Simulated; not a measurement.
SiH$_{3}$S$_{2}$: several calculations on one system

## 1. Relaxation

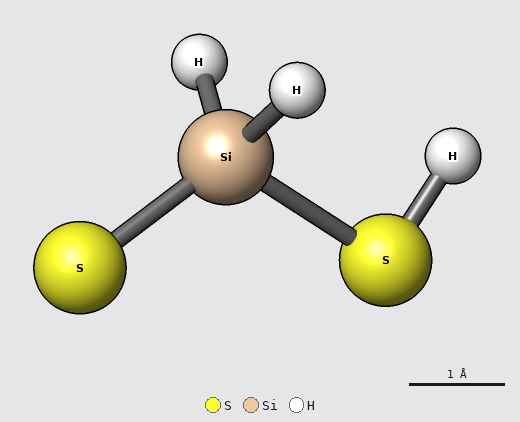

This is the input geometry for a relaxation of SiH₃S₂ (charge −1). Style: ball-and-stick. Shown at a tilt.

The run was meant to prepare an end point of a later path (torsion) calculation, from a guessed geometry; whether the relaxed structure still is that end point isn't judged here.

These are results of RKS B3LYP/def2-SVP, not measurements.

The input:
```yaml
crystal:
  periodic: [false, false, false]
  atoms:
    - { symbol: S, position_ang: [-2.39584, 0.51355, -0.1925] }
    - { symbol: Si, position_ang: [-0.44008, 0.05986, -0.36497] }
    - { symbol: S, position_ang: [0.69478, 0.02924, 1.55413] }
    - { symbol: H, position_ang: [-0.1031, -1.28247, -0.86055] }
    - { symbol: H, position_ang: [0.40223, 0.99579, -1.1236] }
    - { symbol: H, position_ang: [1.84202, -0.31597, 0.98749] }
total_charge: -1
basis:
  gaussian: { orbitals: def2-SVP }
hamiltonian:
  xc: b3lyp
relax:
  f_tol: 0.015
  max_steps: 40
output:
  orbitals: {}
```

Run as
```bash
dft run input.yaml --threads 1 --pin off --max-ram 2048MiB --backend cpu --events-out ev --progress --plain --runs-dir out
```

**What does the optimiser find from here?**

The energy falls by 7.74 kJ/mol in 4 geometry steps. Largest force component: 0.78 eV/Å at the start, 0.013 eV/Å at the end. H4 moves most after the best rigid fit: 0.078 Å. Largest moves by element: H 0.078 Å, S 0.051 Å, Si 0.018 Å. Some distances before and after: Si2–H4 1.470 → 1.520 Å, S3–H6 1.325 → 1.358 Å, Si2–S3 2.230 → 2.260 Å, S1–Si2 2.015 → 2.027 Å. Among the angles between lasting bonds that change: H4–Si2–H5 106.0° → 101.4°, S3–Si2–H4 99.3° → 101.4°.

The structure at the end:

```xyz
6

S    -2.4189    0.5260   -0.1483
Si   -0.4561    0.0633   -0.3585
S     0.6823    0.0317    1.5936
H    -0.0970   -1.2954   -0.9375
H     0.4113    0.9855   -1.1994
H     1.8784   -0.3111    1.0501
```

The end point in the same view:

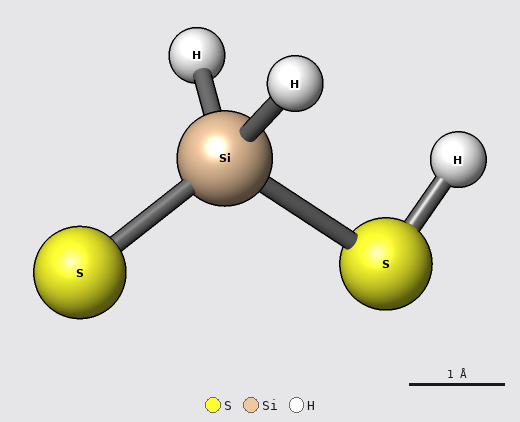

Limits of the set-up: the basis has no diffuse functions, which an anion needs.

## 2. Relaxation

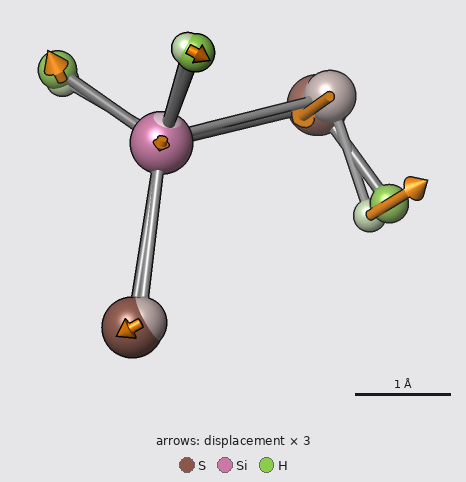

A relaxation of SiH₃S₂ (charge −1). The starting structure is drawn faded, the final one solid; orange arrows show the displacements, magnified 3 times. The two geometries are superimposed by the best rigid fit.

A ball-and-stick model, seen at a tilt.

The run was meant to prepare an end point of a later path (torsion) calculation, from a guessed geometry; whether the relaxed structure still is that end point isn't judged here.

Theory: RKS B3LYP/def2-SVP. Settings: no spin polarisation; force threshold 0.015 eV/Å; at most 40 steps.

Question: What did the optimiser do to the structure, and how much energy did it gain?

Answer: The largest move after the best rigid fit is that of an H atom, 0.33 Å. Largest moves by element: H 0.33 Å, S 0.29 Å, Si 0.06 Å. Near-neighbour distances that change, for instance: H–Si 1.470 → 1.518 Å, S–Si 2.230 → 2.263 Å, H–S 1.325 → 1.353 Å, S–Si 2.015 → 2.032 Å. Bond angles that change, for instance: H–Si–H 106.0° → 101.9°, S–Si–H 99.3° → 102.4°, S–Si–H 117.2° → 119.5°. Among other motions, groups turn about S–Si by about 30°. Over 17 accepted moves (22 points after the start) the energy falls by 0.080 eV. The largest force component goes from 0.85 to 0.011 eV/Å. The line search rejected the trial steps at points 3, 11, 13, 16, 19 of the run, counted from 0. The forces were under the threshold at step 5 (counted from 0), but the run went on from there. Cost: 17 s on 1 thread of AMD EPYC 9R45 96-Core Processor (Zen 5), with other jobs on the host, peak memory 0.15 GiB.

Limits of the set-up: the basis has no diffuse functions, which an anion needs.

## 3. Path

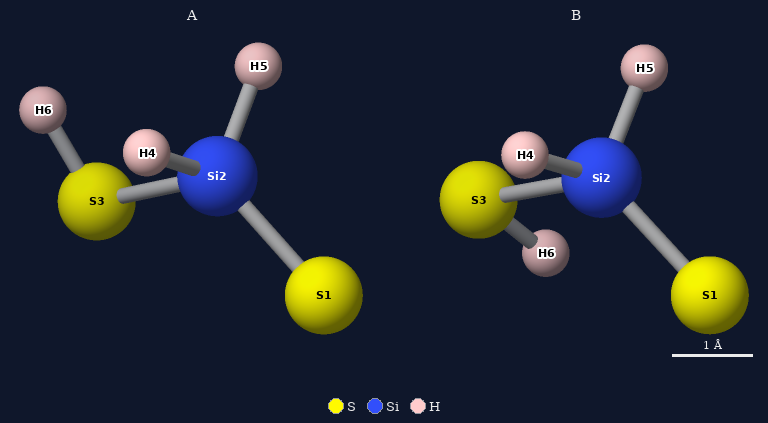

The two relaxed end points of a path for SiH3S2 (charge −1). The picture is a ball-and-stick view, seen from a free direction.

Level of theory: RKS B3LYP/def2-SVP.

Input file:
```yaml
crystal:
  periodic: [false, false, false]
  atoms:
    - { symbol: S, position_ang: [-2.418876, 0.526022, -0.147997] }
    - { symbol: Si, position_ang: [-0.456186, 0.063286, -0.358479] }
    - { symbol: S, position_ang: [0.682437, 0.031609, 1.593541] }
    - { symbol: H, position_ang: [-0.097041, -1.295376, -0.937496] }
    - { symbol: H, position_ang: [0.411112, 0.985589, -1.199431] }
    - { symbol: H, position_ang: [1.878563, -0.31113, 1.049862] }
total_charge: -1
basis:
  gaussian: { orbitals: def2-SVP }
hamiltonian:
  xc: b3lyp
neb:
  order_check: false
  images: 9
  f_tol: 0.05
  max_iterations: 60
  initial_path: idpp
  final_atoms:
    - { symbol: S, position_ang: [-2.06345874, 0.63438462, 0.28560355] }
    - { symbol: Si, position_ang: [-0.30901875, -0.04190917, -0.48436076] }
    - { symbol: S, position_ang: [1.31762721, -0.53735928, 1.00890074] }
    - { symbol: H, position_ang: [-0.2802602, -1.362635, -1.23230559] }
    - { symbol: H, position_ang: [0.40788035, 0.88123848, -1.45256954] }
    - { symbol: H, position_ang: [0.92723913, 0.42628034, 1.8747316] }
```

Command:
```bash
dft run input.yaml --threads 1 --pin off --max-ram 2048MiB --backend cpu --events-out ev --progress --plain --runs-dir out
```

Question: What barrier does the band find between them, and by what path?

Answer: The highest point, image 4, lies 3.3 kJ/mol above the start and 8.8 kJ/mol above the end; the end is at −5.5 kJ/mol relative to the start. The motion is a rotation about the Si2–S3 bond by about 150°. No bond forms or breaks between the ends. Among the angles between lasting bonds that change up to the highest image: S1–Si2–S3 113.7° → 117.5°, S3–Si2–H5 101.5° → 97.9°. The band converged in 6 iterations, with a climbing image at the top. At the top, the vibrational analysis gives one imaginary mode (171i cm⁻¹), as a transition state must have.

Energies of the converged images:

```tsv
image	path (Å)	E (kJ/mol)
0	0.00	0.0
1	0.25	0.4
2	0.50	1.5
3	0.74	2.7
4	0.99	3.3
5	1.25	2.7
6	1.51	0.8
7	1.77	-1.7
8	2.02	-3.8
9	2.28	-5.1
10	2.54	-5.5
```

The geometry at the top of the path:

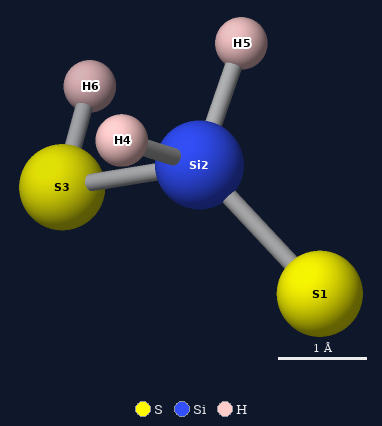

Limits of the set-up: the basis has no diffuse functions, which an anion needs.
